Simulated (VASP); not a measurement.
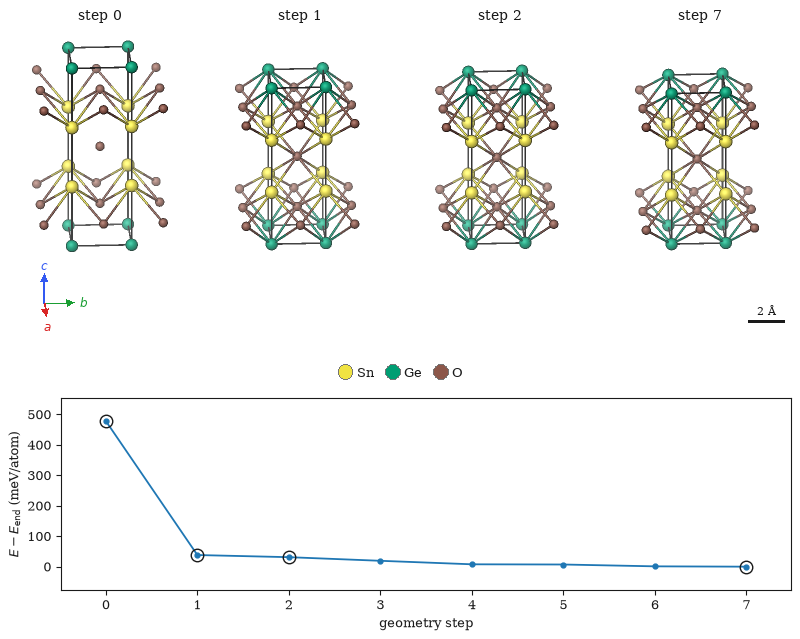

Frames of a relaxation of solid Sn2GeO3 (a generated structure, set up in P4/mmm), marked on the history of the run. Style: ball-and-stick. Shown: the cell of the calculation, from a free direction.

The run lets cell and atoms move.

Level of theory: Kohn-Sham DFT of a periodic cell, PBE, VASP PAW PBE potentials, recommended (VASP).

Input file:
```
PREC = Normal ; ENCUT = 520
EDIFF = 1E-4 ; ISMEAR = 0
SIGMA = 0.15 ; LREAL = False
LASPH = True ; NELM = 60
ALGO = Fast ; ISIF = 3
LWAVE = False ; LCHARG = False
GGA = PE ; IBRION = 2
NSW = 24 ; EDIFFG = -0.08
KPAR = 2
```

Command:
```bash
cat potpaw_PBE.64/Sn_d/POTCAR potpaw_PBE.64/Ge_d/POTCAR potpaw_PBE.64/O/POTCAR > POTCAR
mpirun -np 2 vasp_std > vasp.out
```

> Describe the path.

The largest moves relative to the cell, 0.19 Å, are those of O atoms. By element the largest moves are O 0.19 Å, Sn 0.06 Å. Ge stays in place. The drawn cell changes as follows: a = b 3.393 → 3.079 Å (−9.2 %), c 10.743 → 9.104 Å (−15.3 %); the volume changes by −30.2 %. Near-neighbour distances that change, for instance: Ge–O 3.073 → 2.610 Å, O–Sn 2.993 → 2.690 Å, O–Sn 2.919 → 2.663 Å. The space group stays P4/mmm (No. 123). The energy falls by 478 meV per atom in 7 geometry steps. Largest force component: 0.18 eV/Å at the start, 0.079 eV/Å at the end. The pressure goes from −16.22 to −0.15 GPa. The volume changes by over a tenth within one run on a fixed set of plane waves, so the end point should be relaxed again from the new cell. From step 0 to 1: volume −27.3 %, energy −440 meV per atom. From step 1 to 2: volume −3.6 %, energy −7.0 meV per atom. From step 2 to 7: O atoms move most (0.18 Å), volume −0.4 %, energy −31.2 meV per atom.

Limits of the set-up: without a dispersion correction the spacing of layers or molecules that only dispersion holds together is unreliable.

The PBE cell relaxation behind this (6 atoms in its input) needed 85 s on 2 MPI ranks of Intel Xeon Platinum 8488C (Sapphire Rapids). The host was shared with other jobs.
